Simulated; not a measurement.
# C₂H₇Al: geometry relaxation (part 1 of 2)

- system: C₂H₇Al
- method: RHF/def2-SVP

The input holds or restrains some coordinates. It belongs to a series of runs on one base structure; here: pulled along the bonds that form and break, towards end B. Figures and captions count atoms from 1; the log counts them from 0 in places.

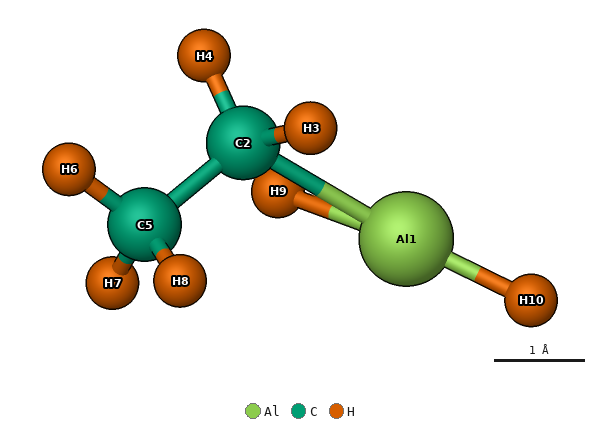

The structure as given in the input (ball-and-stick view, seen at a tilt; atoms are numbered from 1 in the order of the input). Sticks mark near contacts. Bond lengths as drawn: Al–C 2.17 Å, Al–H 1.56 to 1.76 Å, C–C 1.52 Å and C–H 1.11 Å.

**The input**
```yaml
crystal:
  periodic: [false, false, false]
  atoms:
    - { symbol: Al, position_ang: [0.0, 0.0, 0.0] }
    - { symbol: C, position_ang: [1.4047, 0.0, 1.654] }
    - { symbol: H, position_ang: [0.4051, -0.3092, 2.0245] }
    - { symbol: H, position_ang: [2.1723, -0.7111, 2.0245] }
    - { symbol: C, position_ang: [1.7225, 1.3971, 2.1614] }
    - { symbol: H, position_ang: [2.3207, 1.3257, 3.0936] }
    - { symbol: H, position_ang: [2.3023, 1.9479, 1.3916] }
    - { symbol: H, position_ang: [0.7767, 1.9396, 2.3699] }
    - { symbol: H, position_ang: [1.7519, 0.0, 0.1685] }
    - { symbol: H, position_ang: [-1.351, 0.0, -0.78] }
basis:
  gaussian: { orbitals: def2-SVP }
hamiltonian:
  xc: hf
relax:
  f_tol: 0.15
  max_steps: 25
  restrain:
    - { distance: [1, 8], at: 1.11, k: 30.0 }
    - { distance: [0, 1], at: 3.17, k: 30.0 }
    - { distance: [0, 8], at: 2.76, k: 30.0 }
output:
  orbitals: {}
```

Launch command:
```bash
dft run input.yaml --threads 1 --pin off --max-ram 2048MiB --backend cpu --events-out ev --progress --plain --runs-dir out
```

**What the program printed**
```
The last accepted step is kept in [file] (removed where the run ends without a failure and the disk answers)
Engine: dft, aarch64-unknown-linux-gnu
Functional definition: HF
  exchange = exact_x
  correlation = 0
889 factors; integrals over basis functions are off by at most 3.2e-4 eV
mean field evaluation 1: about -8741.3834 eV, gradient 2.9e1 eV
mean field evaluation 2: about -8741.3848 eV, gradient 2.9e1 eV
mean field evaluation 4: about -8744.1289 eV, gradient 3.2e0 eV
mean field evaluation 8: about -8744.2590 eV, gradient 4.4e-1 eV
mean field evaluation 16: about -8744.3031 eV, gradient 1.6e-5 eV
mean field evaluation 32: about -8742.4403 eV, gradient 1.7e0 eV
mean field evaluation 64: about -8742.3284 eV, gradient 3.3e0 eV
mean field evaluation 96: about -8742.7123 eV, gradient 5.5e-1 eV
mean field -8744.30306355 eV, -321.3472104840 hartree, gradient 1.6e-5 eV, S^2 0.000000; 1 other end points of the search recorded, 0 dependent functions left out
the calculation of the forces begins
reference -8744.30306355 eV, -321.3472104840 hartree; 16, 16 occupied and 65, 65 virtual orbitals, 889 factors
relax step   1: F+E_penalty+E_count = -8744.30306355 eV  Δ(F+E_penalty+E_count) = +0.000e0 eV  max|allowed force component| = 4.126e0 eV/Å  E_restraint = 32.59051898 eV  max|allowed force component, restraints' pulls added| = 4.516e1 eV/Å  Δτ_max = 0.0000 Å  (156 SCF iters, accepted)
  distance C 1 - H 8 = 1.5255 Å
  distance Al 0 - C 1 = 2.1700 Å
  distance Al 0 - H 8 = 1.7600 Å
these checks for a lower state are left out or cut short: starts, cluster_reference, orbital_swaps, neighbouring_geometries, increment
889 factors; integrals over basis functions are off by at most 3.7e-4 eV
mean field evaluation 128: about -8744.1712 eV, gradient 4.4e-4 eV
mean field -8744.17121467 eV, -321.3423651271 hartree, gradient 2.3e-5 eV, S^2 0.000000; 0 other end points of the search recorded, 0 dependent functions left out
[... from here on the field's lines of each further geometry are left out, up to the last ...]
relax step   2: F+E_penalty+E_count = -8744.17121467 eV  Δ(F+E_penalty+E_count) = +1.318e-1 eV  max|allowed force component| = 5.348e0 eV/Å  E_restraint = 18.27588501 eV  max|allowed force component, restraints' pulls added| = 3.350e1 eV/Å  Δτ_max = 0.1950 Å  (45 SCF iters, accepted)
relax step   3: F+E_penalty+E_count = -8744.72124782 eV  Δ(F+E_penalty+E_count) = -5.500e-1 eV  max|allowed force component| = 9.418e0 eV/Å  E_restraint = 7.20955010 eV  max|allowed force component, restraints' pulls added| = 1.590e1 eV/Å  Δτ_max = 0.1948 Å  (32 SCF iters, accepted)
relax step   4: F+E_penalty+E_count = -8746.30472824 eV  Δ(F+E_penalty+E_count) = -1.583e0 eV  max|allowed force component| = 8.828e0 eV/Å  E_restraint = 1.25968678 eV  max|allowed force component, restraints' pulls added| = 8.828e0 eV/Å  Δτ_max = 0.1934 Å  (30 SCF iters, accepted)
relax step   5: F+E_penalty+E_count = -8747.99049324 eV  Δ(F+E_penalty+E_count) = -1.686e0 eV  max|allowed force component| = 5.008e0 eV/Å  E_restraint = 0.09611889 eV  max|allowed force component, restraints' pulls added| = 5.008e0 eV/Å  Δτ_max = 0.1948 Å  (29 SCF iters, accepted)
relax step   6: F+E_penalty+E_count = -8749.04039737 eV  Δ(F+E_penalty+E_count) = -1.050e0 eV  max|allowed force component| = 1.590e0 eV/Å  E_restraint = 0.04507290 eV  max|allowed force component, restraints' pulls added| = 2.738e0 eV/Å  Δτ_max = 0.1945 Å  (26 SCF iters, accepted)
relax step   7: F+E_penalty+E_count = -8749.29672456 eV  Δ(F+E_penalty+E_count) = -2.563e-1 eV  max|allowed force component| = 1.303e0 eV/Å  E_restraint = 0.11914826 eV  max|allowed force component, restraints' pulls added| = 2.131e0 eV/Å  Δτ_max = 0.1934 Å  (26 SCF iters, accepted)
relax step   8: F+E_penalty+E_count = -8749.36039059 eV  Δ(F+E_penalty+E_count) = -6.367e-2 eV  max|allowed force component| = 8.989e-1 eV/Å  E_restraint = 0.08521922 eV  max|allowed force component, restraints' pulls added| = 1.537e0 eV/Å  Δτ_max = 0.2000 Å  (25 SCF iters, accepted)
relax step   9: F+E_penalty+E_count = -8749.40535108 eV  Δ(F+E_penalty+E_count) = -4.496e-2 eV  max|allowed force component| = 6.633e-1 eV/Å  E_restraint = 0.01807274 eV  max|allowed force component, restraints' pulls added| = 2.033e-1 eV/Å  Δτ_max = 0.1950 Å  (26 SCF iters, accepted)
relax step  10: F+E_penalty+E_count = -8749.46802210 eV  Δ(F+E_penalty+E_count) = -6.267e-2 eV  max|allowed force component| = 5.358e-1 eV/Å  E_restraint = 0.01369964 eV  max|allowed force component, restraints' pulls added| = 2.333e-1 eV/Å  Δτ_max = 0.2000 Å  (26 SCF iters, accepted)
relax step  11: F+E_penalty+E_count = -8749.52285377 eV  Δ(F+E_penalty+E_count) = -5.483e-2 eV  max|allowed force component| = 4.787e-1 eV/Å  E_restraint = 0.01009254 eV  max|allowed force component, restraints' pulls added| = 2.812e-1 eV/Å  Δτ_max = 0.1965 Å  (25 SCF iters, accepted)
relax step  12: F+E_penalty+E_count = -8749.56738045 eV  Δ(F+E_penalty+E_count) = -4.453e-2 eV  max|allowed force component| = 5.233e-1 eV/Å  E_restraint = 0.00731447 eV  max|allowed force component, restraints' pulls added| = 3.253e-1 eV/Å  Δτ_max = 0.2000 Å  (27 SCF iters, accepted)
relax step  13: F+E_penalty+E_count = -8749.60946886 eV  Δ(F+E_penalty+E_count) = -4.209e-2 eV  max|allowed force component| = 3.603e-1 eV/Å  E_restraint = 0.00563213 eV  max|allowed force component, restraints' pulls added| = 1.492e-1 eV/Å  Δτ_max = 0.2000 Å  (27 SCF iters, accepted)
relax step  14: F+E_penalty+E_count = -8749.61898119 eV  Δ(F+E_penalty+E_count) = -9.512e-3 eV  max|allowed force component| = 5.310e-1 eV/Å  E_restraint = 0.00421603 eV  max|allowed force component, restraints' pulls added| = 5.310e-1 eV/Å  Δτ_max = 0.1912 Å  (27 SCF iters, accepted)
the calculation of the forces begins
reference -8749.63111074 eV, -321.5430126068 hartree; 16, 16 occupied and 65, 65 virtual orbitals, 889 factors
relax step  15: F+E_penalty+E_count = -8749.63111074 eV  Δ(F+E_penalty+E_count) = -1.213e-2 eV  max|allowed force component| = 3.372e-1 eV/Å  E_restraint = 0.00332722 eV  max|allowed force component, restraints' pulls added| = 3.502e-2 eV/Å  Δτ_max = 0.0460 Å  (23 SCF iters, accepted)
  distance C 1 - H 8 = 1.1005 Å
  distance Al 0 - C 1 = 3.1814 Å
  distance Al 0 - H 8 = 2.7606 Å
```

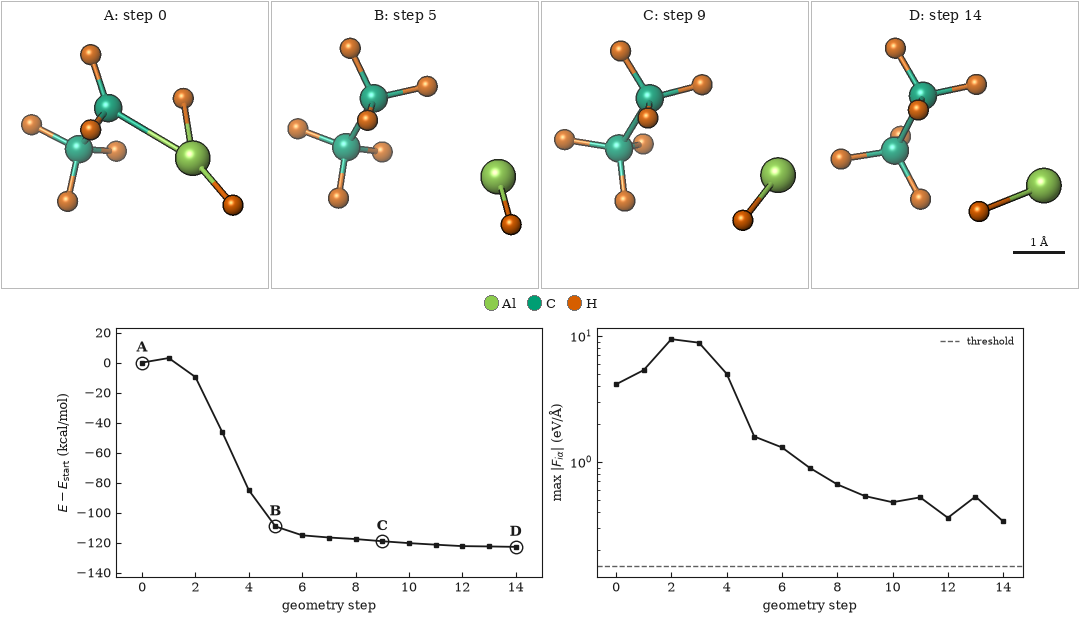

Frames of the restrained relaxation (ball-and-stick view, seen at a tilt) above the curves, on which the letters mark them (the first geometry is step 0 here and step 1 in the log).

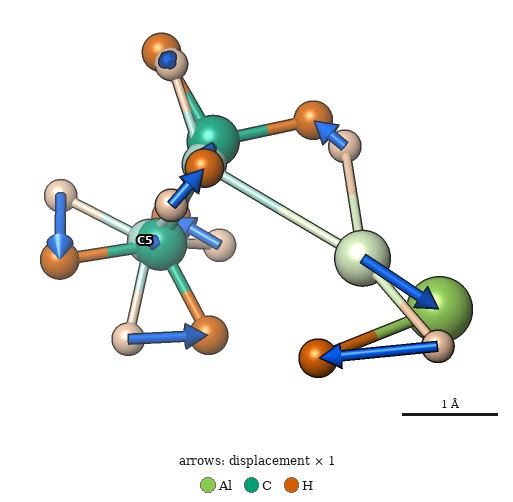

Start (faint) and end (solid) with the displacements as blue arrows, at true length (ball-and-stick view, seen at a tilt). The two geometries are laid on each other by the best rigid fit. After 14 geometry steps the energy has fallen by 122.9 kcal/mol. Largest force component: 4.1 eV/Å at the start, 0.34 eV/Å at the end. H10 moves most after the best rigid fit: 1.27 Å. Largest moves by element: H 1.27 Å, Al 0.98 Å, C 0.30 Å. Among the contacts that change: Al1–C2 2.170 → 3.181 Å, Al1–H9 1.760 → 2.761 Å, C2–H9 1.526 → 1.100 Å, Al1–H10 1.560 → 1.645 Å. New bonds form: C2–H9 (1.53 → 1.10 Å). Bonds break: Al1–C2 (2.17 → 3.18 Å), Al1–H9 (1.76 → 2.76 Å). Among the angles that change: C2–C5–H8 109.5° → 112.2°, H6–C5–H8 109.4° → 107.1°. (Atoms are counted from 1 in the order of the input.)

```
889 factors; integrals over basis functions are off by at most 7.9e-4 eV
mean field -8749.63111074 eV, -321.5430126068 hartree, gradient 1.7e-5 eV, S^2 0.000000; 1 other end points of the search recorded, 0 dependent functions left out
the calculation of the forces begins
reference -8749.63111074 eV, -321.5430126068 hartree; 16, 16 occupied and 65, 65 virtual orbitals, 889 factors
Total energy: -8749.63111074 eV, -321.5430126068 hartree
Atom 0 at    -0.341017     0.320233    -0.853742 Å, force    -0.249398     0.043401    -0.277390 eV/Å
Atom 1 at     1.669640    -0.085112     1.578230 Å, force     0.337201    -0.063094    -0.032939 eV/Å
Atom 2 at     0.701713    -0.576622     1.688519 Å, force    -0.004453     0.009491     0.013694 eV/Å
Atom 3 at     2.387338    -0.663045     2.164340 Å, force    -0.003752     0.002224    -0.000768 eV/Å
Atom 4 at     1.623022     1.363314     2.049686 Å, force    -0.006436    -0.013311     0.003579 eV/Å
Atom 5 at     1.356766     1.418623     3.106514 Å, force    -0.004284     0.023442    -0.010998 eV/Å
Atom 6 at     2.590612     1.851683     1.919524 Å, force    -0.010870    -0.011180     0.017399 eV/Å
Atom 7 at     0.884394     1.953104     1.499858 Å, force     0.007795    -0.010485     0.010276 eV/Å
Atom 8 at     1.998409    -0.160538     0.530723 Å, force    -0.070069     0.015326     0.280751 eV/Å
Atom 9 at    -1.365677     0.168360     0.424347 Å, force     0.004265     0.004186    -0.003606 eV/Å
Dipole moment:     0.076262    -0.021174     0.178704 e Å
```

**Trajectory as extended XYZ (Å, eV, eV/Å), 15 frames, from step=1 to step=15**
```
10
Properties=species:S:1:pos:R:3:forces:R:3 step=1 energy=-8744.30306
Al    0.0000    0.0000    0.0000    4.1257  -0.1108  -2.4805
C     1.4047    0.0000    1.6540   -0.7803   0.2172   2.2602
H     0.4051   -0.3092    2.0245    0.3335  -0.4874   1.1395
H     2.1723   -0.7111    2.0245   -0.9142  -0.1164  -0.9489
C     1.7225    1.3971    2.1614   -0.2094   0.0886   0.2208
H     2.3207    1.3257    3.0936   -0.3879   0.4355  -0.5433
H     2.3023    1.9479    1.3916   -0.2498   0.0226   0.4772
H     0.7767    1.9396    2.3699    0.7391   0.0974   0.0059
H     1.7519    0.0000    0.1685   -1.8095  -0.2117  -1.3967
H    -1.3510    0.0000   -0.7800   -0.8472   0.0650   1.2658
10
Properties=species:S:1:pos:R:3:forces:R:3 step=2 energy=-8744.17122
Al   -0.1607   -0.0008   -0.1104    2.7427   0.5153  -1.3929
C     1.4713    0.0012    1.6880    2.1322  -0.0306  -2.5924
H     0.4169   -0.3096    2.0275    1.3518  -0.1963  -1.5163
H     2.1768   -0.7187    2.0243    0.6508  -0.7943   1.1405
C     1.7248    1.4009    2.1647    0.5083   0.7089   0.5082
H     2.3192    1.3293    3.0918   -0.3252   0.5816  -0.2849
H     2.3013    1.9486    1.3942   -0.3042   0.0094   0.6910
H     0.7801    1.9400    2.3699    0.6932  -0.0804  -0.0890
H     1.8484   -0.0013    0.2398   -2.1018  -0.4424   5.3406
H    -1.3729    0.0004   -0.7819   -5.3478  -0.2712  -1.8047
10
Properties=species:S:1:pos:R:3:forces:R:3 step=3 energy=-8744.72125
Al   -0.3231    0.0056   -0.2178    7.0186   0.5454   1.9106
C     1.5772    0.0010    1.6836   -2.4685   0.6524  -3.9250
H     0.4374   -0.3078    2.0015    3.1611   0.0797  -1.6307
H     2.1913   -0.7282    2.0420    2.2090  -1.8816   2.0035
C     1.7319    1.4061    2.1681    1.1369   0.6137   0.4705
H     2.3178    1.3339    3.0915   -0.1424   0.7516  -0.0025
H     2.2998    1.9499    1.3995   -0.1369   0.3216   0.6889
H     0.7845    1.9379    2.3685    0.5068  -0.3286  -0.1764
H     1.9203   -0.0053    0.3804   -1.8668  -0.4513   5.0484
H    -1.4316   -0.0031   -0.8094   -9.4179  -0.3029  -4.3874
```

Timing: the run behind this (10 atoms in its input) needed 20 s (wall time) on one thread of Arm Neoverse V1, with a peak memory of 0.14 GiB. The host was shared with other jobs. The program was a development build.
